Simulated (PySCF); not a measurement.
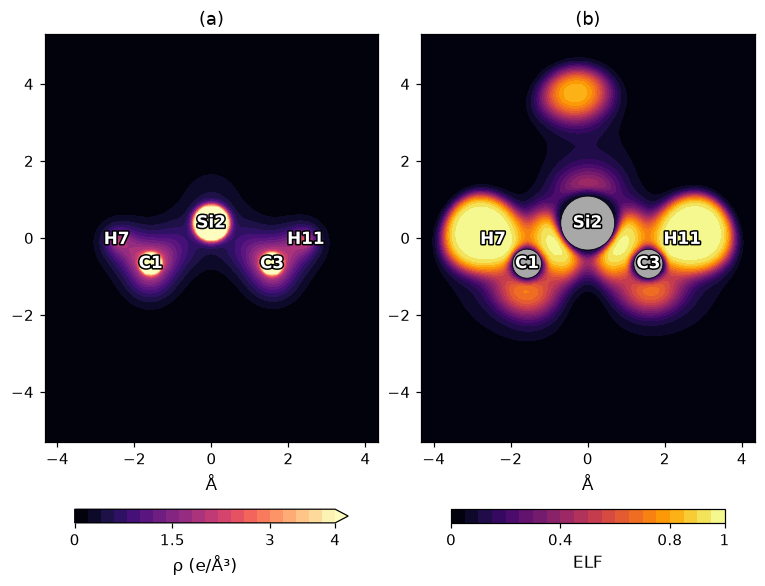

Figure 1: C2H9FGeSi (SMILES C[Si](C)(F)[GeH3]). (a) electron density; (b) electron localisation function on the plane of atoms C1, Si2 and C3. Grey discs cover the atomic cores in the ELF map.

Geometry: GFN2-xTB.

These are results of PySCF 2.14.0, wB97X-D/def2-SVPD, SCF density, gas phase, not measurements.

```xyz
14

C    -1.2397   -1.4661    0.3688
Si   -0.2587    0.0926   -0.0882
C    -0.8327    1.6174    0.8840
F    -0.6136    0.3949   -1.6456
Ge    2.0595   -0.2084   -0.0014
H    -2.3101   -1.2993    0.2887
H    -0.9836   -2.2882   -0.2944
H    -1.0277   -1.7835    1.3855
H    -1.8820    1.8307    0.7025
H    -0.7011    1.4772    1.9527
H    -0.2618    2.4957    0.5938
H     2.7437   -0.3778   -1.3216
H     2.4997   -1.4045    0.7878
H     2.8074    0.9190    0.6451
```

Q: What does the map show?

A: The plane passes through C, Si and H nuclei.
C–Si (1.90 Å): ρ is about 0.95 e/Å³ halfway; the ELF peaks at about 0.95 between the atoms (a shared electron pair).
C–H (1.09 Å): ρ at the midpoint is about 1.9 e/Å³; the ELF climbs to about 1 towards the hydrogen, as it does in any bond to H; a covalent bond by its length.

Run time: the TDDFT wB97X-D/def2-SVPD run behind this (14 atoms in its input) took 79 s (wall time) on one thread of Arm Neoverse N1, with a peak memory of 0.84 GiB. The host was shared with other jobs, which can slow a run.
